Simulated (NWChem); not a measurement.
# Single-point calculation, with input and output: P2

System: P2 (diphosphorus), SMILES P#P.
Method: CC2/DGauss-TZVP, RHF (NWChem 7.3.0).

A bond length was changed on purpose from its optimised value.

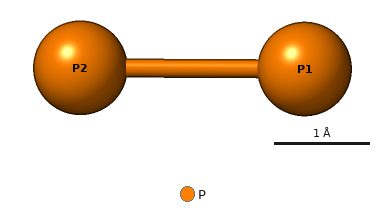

*The input geometry (ball-and-stick view, seen on its broad side; atoms are numbered from 1 in the order of the input).*

Bond lengths as drawn: P–P 2.37 Å.

**Input**
```
start p2
title "P2 energy"
memory total 2200 mb
charge 0

geometry units angstroms noautosym nocenter noautoz
  P     0.000000    0.000000   -0.473350
  P     0.000000    0.000000    1.893400
end

basis spherical
  * library "tzvp (dft orbital)"
end

scf
  maxiter 60
  noprint "final vectors analysis"
end

tce
  scf
  cc2
  freeze core 10
  maxiter 100
end

task tce energy
```

Machine: 1 thread of AMD EPYC (Zen 5), 64 GiB of memory available, shared host.

Launched with:
```bash
nwchem p2.nw > p2.out
```

**Output**
```
Northwest Computational Chemistry Package (NWChem) 7.3.0
             --------------------------------------------------------

           Job information
           ---------------

    nwchem branch   = 7.3.0
    use scalapack   = T
    input           = p2.nw
    prefix          = p2.
    data base       = ./p2.db
    status          = startup
    nproc           =        1

           Memory information
           ------------------

    heap     =     72089596 doubles =      550.0 Mbytes
    stack    =     72089601 doubles =      550.0 Mbytes
    global   =    144179200 doubles =     1100.0 Mbytes (distinct from heap & stack)
    total    =    288358397 doubles =     2200.0 Mbytes
    verify   = yes
    hardfail = no

           Directory information
           ---------------------

  0 permanent = .
  0 scratch   = .

                                NWChem Input Module
                                -------------------

                                     P2 energy
                                     ---------

 Scaling coordinates for geometry "geometry" by  1.889725989
 (inverse scale =  0.529177249)

                             Geometry "geometry" -> ""
                             -------------------------

 Output coordinates in angstroms (scale by  1.889725989 to convert to a.u.)

  No.       Tag          Charge          X              Y              Z
 ---- ---------------- ---------- -------------- -------------- --------------
    1 P                   15.0000     0.00000000     0.00000000    -0.47335000
    2 P                   15.0000     0.00000000     0.00000000     1.89340000

      Atomic Mass
      -----------

      P                 30.973760

 Effective nuclear repulsion energy (a.u.)      50.3073332734

            Nuclear Dipole moment (a.u.)
            ----------------------------
        X                 Y               Z
 ---------------- ---------------- ----------------
     0.0000000000     0.0000000000    40.2525808512

            XYZ format geometry
            -------------------
     2
 geometry
 P                     0.00000000     0.00000000    -0.47335000
 P                     0.00000000     0.00000000     1.89340000

 Summary of "ao basis" -> "" (spherical)
 ------------------------------------------------------------------------------
       Tag                 Description            Shells   Functions and Types
 ---------------- ------------------------------  ------  ---------------------
 *                     tzvp (dft orbital)             on all atoms

                      Basis "ao basis" -> "ao basis" (spherical)
                      -----
  [basis functions not shown]

 Summary of "ao basis" -> "ao basis" (spherical)
 ------------------------------------------------------------------------------
       Tag                 Description            Shells   Functions and Types
 ---------------- ------------------------------  ------  ---------------------
 P                     tzvp (dft orbital)           10       22   5s4p1d

                                 NWChem SCF Module
                                 -----------------

                                     P2 energy

  ao basis        = "ao basis"
  functions       =    44
  atoms           =     2
  closed shells   =    15
  open shells     =     0
  charge          =   0.00
  wavefunction    = RHF
  input vectors   = atomic
  output vectors  = ./p2.movecs
  use symmetry    = F
  symmetry adapt  = F

 Summary of "ao basis" -> "ao basis" (spherical)
 ------------------------------------------------------------------------------
       Tag                 Description            Shells   Functions and Types
 ---------------- ------------------------------  ------  ---------------------
 P                     tzvp (dft orbital)           10       22   5s4p1d

 Forming initial guess at       0.0s

      Superposition of Atomic Density Guess
      -------------------------------------

 Sum of atomic energies:        -681.24991507

      Non-variational initial energy
      ------------------------------

 Total energy =    -680.981442
 1-e energy   =   -1043.152107
 2-e energy   =     311.863332
 HOMO         =      -0.242144
 LUMO         =      -0.109423

 Starting SCF solution at       0.1s

 ----------------------------------------------
         Quadratically convergent ROHF

 Convergence threshold     :          1.000E-04
 Maximum no. of iterations :           60
 Final Fock-matrix accuracy:          1.000E-07
 ----------------------------------------------

              iter       energy          gnorm     gmax       time
             ----- ------------------- --------- --------- --------
                 1     -681.2911750374  2.09D-01  1.04D-01      0.1
                 2     -681.2971867126  6.50D-02  3.72D-02      0.2
                 3     -681.2979114798  1.22D-03  5.15D-04      0.4
                 4     -681.2979116114  9.00D-06  3.17D-06      0.6

       Final RHF  results
       ------------------

         Total SCF energy =   -681.297911611441
      One-electron energy =  -1042.346006853962
      Two-electron energy =    310.740761969072
 Nuclear repulsion energy =     50.307333273448

        Time for solution =      0.5s

             Final eigenvalues
             -----------------

              1
    1  -80.0160
    2  -80.0160
    3   -7.5567
    4   -7.5566
    5   -5.4587
    6   -5.4587
    7   -5.4586
    8   -5.4586
    9   -5.4581
   10   -5.4578
   11   -0.8279
   12   -0.6643
   13   -0.3934
   14   -0.3254
   15   -0.3254
   16   -0.0410
   17   -0.0410
   18    0.0808
   19    0.2912
   20    0.3246
   21    0.3246
   22    0.3263
   23    0.3614
   24    0.3614
   25    0.4266

 center of mass
 --------------
 x =   0.00000000 y =   0.00000000 z =   1.34175270

 moments of inertia (a.u.)
 ------------------
         309.789273635859           0.000000000000           0.000000000000
           0.000000000000         309.789273635859           0.000000000000
           0.000000000000           0.000000000000           0.000000000000

  Mulliken analysis of the total density
  --------------------------------------

    Atom       Charge   Shell Charges
 -----------   ------   -------------------------------------------------------
    1 P   15    15.00   2.00  2.07 -0.05  1.10  0.82  6.02  0.35  1.74  0.93  0.03
    2 P   15    15.00   2.00  2.07 -0.05  1.10  0.82  6.02  0.35  1.74  0.93  0.03

       Multipole analysis of the density wrt the origin
       ------------------------------------------------

     L   x y z        total         open         nuclear
     -   - - -        -----         ----         -------
     0   0 0 0     -0.000000      0.000000     30.000000

     1   1 0 0     -0.000000      0.000000      0.000000
     1   0 1 0     -0.000000      0.000000      0.000000
     1   0 0 1     -0.000000      0.000000     40.252581

     2   2 0 0    -21.280232      0.000000      0.000000
     2   1 1 0      0.000000      0.000000      0.000000
     2   1 0 1     -0.000000      0.000000      0.000000
     2   0 2 0    -21.280232      0.000000      0.000000
     2   0 1 1      0.000000      0.000000      0.000000
     2   0 0 2    -19.541812      0.000000    204.034033

                   NWChem Extensible Many-Electron Theory Module
                   ---------------------------------------------

              ======================================================
                   This portion of the program was automatically
                  generated by a Tensor Contraction Engine (TCE).
                  The development of this portion of the program
                 and TCE was supported by US Department of Energy,
                Office of Science, Office of Basic Energy Science.
                      TCE is a product of Battelle and PNNL.
              ======================================================

                                     P2 energy

            General Information
            -------------------
      Number of processors :     1
         Wavefunction type : Restricted Hartree-Fock
          No. of electrons :    30
           Alpha electrons :    15
            Beta electrons :    15
           No. of orbitals :    88
            Alpha orbitals :    44
             Beta orbitals :    44
        Alpha frozen cores :    10
         Beta frozen cores :    10
     Alpha frozen virtuals :     0
      Beta frozen virtuals :     0
         Spin multiplicity : singlet
    Number of AO functions :    44
       Number of AO shells :    20
        Use of symmetry is : off
      Symmetry adaption is : off
         Schwarz screening : 0.10D-09

          Correlation Information
          -----------------------
          Calculation type : CC2 calculations
   Perturbative correction : none
            Max iterations :      100
        Residual threshold : 0.10D-06
     T(0) DIIS level shift : 0.00D+00
     L(0) DIIS level shift : 0.00D+00
     T(1) DIIS level shift : 0.00D+00
     L(1) DIIS level shift : 0.00D+00
     T(R) DIIS level shift : 0.00D+00
     T(I) DIIS level shift : 0.00D+00
   CC-T/L Amplitude update :  5-th order DIIS
                I/O scheme : Global Array Library
        L-threshold :  0.10D-06
        EOM-threshold :  0.10D-06
 no EOMCCSD initial starts read in
 TCE RESTART OPTIONS
 READ_INT:   F
 WRITE_INT:  F
 READ_TA:    F
 WRITE_TA:   F
 READ_XA:    F
 WRITE_XA:   F
 READ_IN3:   F
 WRITE_IN3:  F
 SLICE:      F
 D4D5:       F
 quantumc:   F
 qrotation:  F
 pwtce:      F
 qducc:      F
 nacto:                         0
 nrotv:                         0
 nrot:                          0

            Memory Information
            ------------------
          Available GA space size is     144177264 doubles
          Available MA space size is     144177020 doubles

 Maximum block size        32 doubles

 tile_dim =     29

 Block   Spin    Irrep     Size     Offset   Alpha
 -------------------------------------------------
   1    alpha     a      5 doubles       0       1
   2    beta      a      5 doubles       5       1
   3    alpha     a     29 doubles      10       3
   4    beta      a     29 doubles      39       3

 Global array virtual files algorithm will be used

 Parallel file system coherency ......... OK

 Fock matrix recomputed
 1-e file size   =             1156
 1-e file name   = ./p2.f1

 tce_ao2e: fast2e=1
 half-transformed integrals in memory

 2-e (intermediate) file size =         6152608
 2-e (intermediate) file name = ./p2.v2i

 tce_mo2e: fast2e=1
 2-e integrals stored in memory

 2-e file size   =          2358457
 2-e file name   = ./p2.v2
 T1-number-of-tasks                    1

 t1 file size   =              145
 t1 file name   = ./p2.t1
 t1 file handle =       -999
 T2-number-of-boxes                    2

 t2 file size   =            42050
 t2 file name   = ./p2.t2
 t2 file handle =       -996

 CCSD iterations
 -----------------------------------------------------------------
 Iter          Residuum       Correlation     Cpu    Wall    V2*C2
 -----------------------------------------------------------------
    1   0.0449918731635  -0.2870976471632     0.0     0.0     0.0
    2   0.0059686940618  -0.2995568204803     0.0     0.0     0.0
    3   0.0072493990154  -0.3008406933181     0.0     0.0     0.0
    4   0.0019914516322  -0.3025382019828     0.0     0.0     0.0
    5   0.0014861643176  -0.3029243746228     0.0     0.0     0.0
 MICROCYCLE DIIS UPDATE:                    5                    5
    6   0.0001793721955  -0.3034090689867     0.0     0.0     0.0
    7   0.0000508052596  -0.3034178551179     0.0     0.0     0.0
    8   0.0000247610243  -0.3034186988602     0.0     0.0     0.0
    9   0.0000108601106  -0.3034181435685     0.0     0.0     0.0
   10   0.0000054673970  -0.3034182008360     0.0     0.0     0.0
 MICROCYCLE DIIS UPDATE:                   10                    5
   11   0.0000008052919  -0.3034182048387     0.0     0.0     0.0
   12   0.0000004320203  -0.3034183061715     0.0     0.0     0.0
   13   0.0000001452014  -0.3034184107140     0.0     0.0     0.0
   14   0.0000000759459  -0.3034184376938     0.0     0.0     0.0
 -----------------------------------------------------------------
 Iterations converged
 CC2  correlation energy / hartree =        -0.303418437693837
 CC2  total energy / hartree       =      -681.601330049135299

 Singles contributions

 Doubles contributions
    16a   (alpha)    17a   (alpha) ---    14a   (alpha)    15a   (alpha)       -0.1276827590
    16a   (alpha)    17a   (alpha) ---    15a   (alpha)    14a   (alpha)        0.1276827590
    17a   (alpha)    16a   (alpha) ---    14a   (alpha)    15a   (alpha)        0.1276827590
    17a   (alpha)    16a   (alpha) ---    15a   (alpha)    14a   (alpha)       -0.1276827590
    16a   (alpha)    16a   (beta ) ---    14a   (alpha)    14a   (beta )       -0.1375196102
    16a   (alpha)    17a   (beta ) ---    14a   (alpha)    15a   (beta )       -0.1018500047
    17a   (alpha)    16a   (beta ) ---    15a   (alpha)    14a   (beta )       -0.1018500047
    17a   (alpha)    17a   (beta ) ---    15a   (alpha)    15a   (beta )       -0.1375196102

 Task  times  cpu:        1.4s     wall:        1.4s
 Total times  cpu:        1.4s     wall:        1.4s
```

**Key numbers**

- outcome: converged
- total energy: −681.601330 hartree
- SCF energy: −681.297912 hartree
- correlation energy: −0.303418 hartree
- basis functions: 44
- wall time: 1.9 s
- peak memory: 0.16 GiB
